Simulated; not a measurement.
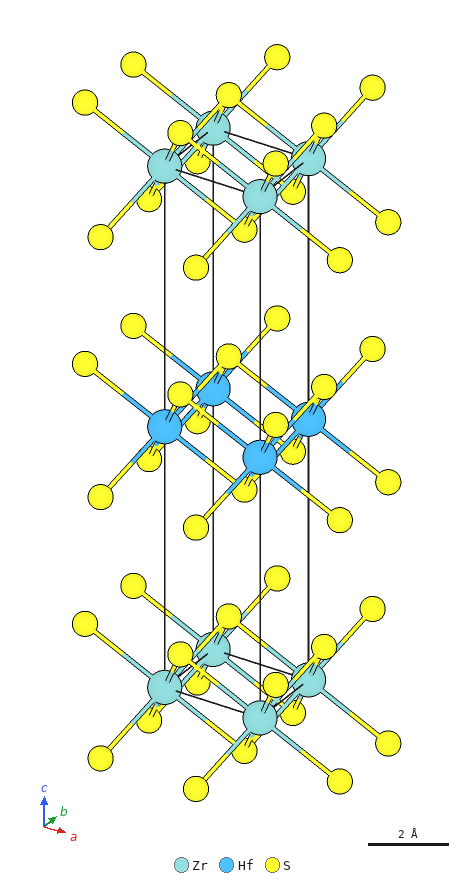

This ball-and-stick model is shown slightly off an axis. Atoms at the boundary of the simulation cell (the box) are drawn once for each face, edge or corner they touch. Every bond is drawn to its end, so some atoms lie outside the box.

```xyz
6
Lattice="3.6682 0.0000 0.0000 -1.8341 3.1767 0.0000 0.0000 0.0000 13.5893" Properties=species:S:1:pos:R:3 pbc="T T T"
Zr    1.8341    3.1767   13.5893
Hf    0.0000    0.0000    6.7947
S     1.8341    1.0589    5.3556
S     1.8341    1.0589   12.1330
S     0.0000    2.1178    1.4564
S     0.0000    2.1178    8.2337
```

Computed with an electronic-structure code, DFT PBE, scalar-relativistic, plane waves, PAW. Settings: 420 eV cutoff, a 12×12×2 sampling of the Brillouin zone, Gaussian smearing of 0.02 eV, no spin polarisation.

**How are the electrons shared out in a Bader analysis?**

Hf +2.15 e; Zr +2.08 e; S -1.08 to -1.04 e.

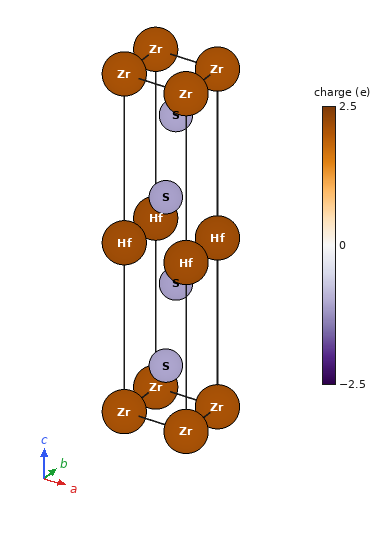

The atoms coloured by those charges.

Its origin is a structure type filled with these elements by a generator (whether the compound takes this form wasn't checked). Earlier steps of the study, as a rule a relaxation of our own, may have changed the cell and positions, so they can lie some per cent off the listed ones. An electronic-structure calculation with the program was run on it.

Time and hardware: the PBE single point behind this (6 atoms in its input) took 2.2 min of wall time on one thread of Arm Neoverse V1, with a peak memory of 0.75 GiB. Command: `dft run input.yaml --threads 1 --pin off --max-ram 2560MiB --backend cpu --events-out ev --progress --plain --runs-dir out`. The host was shared with other jobs. The program was a development build.
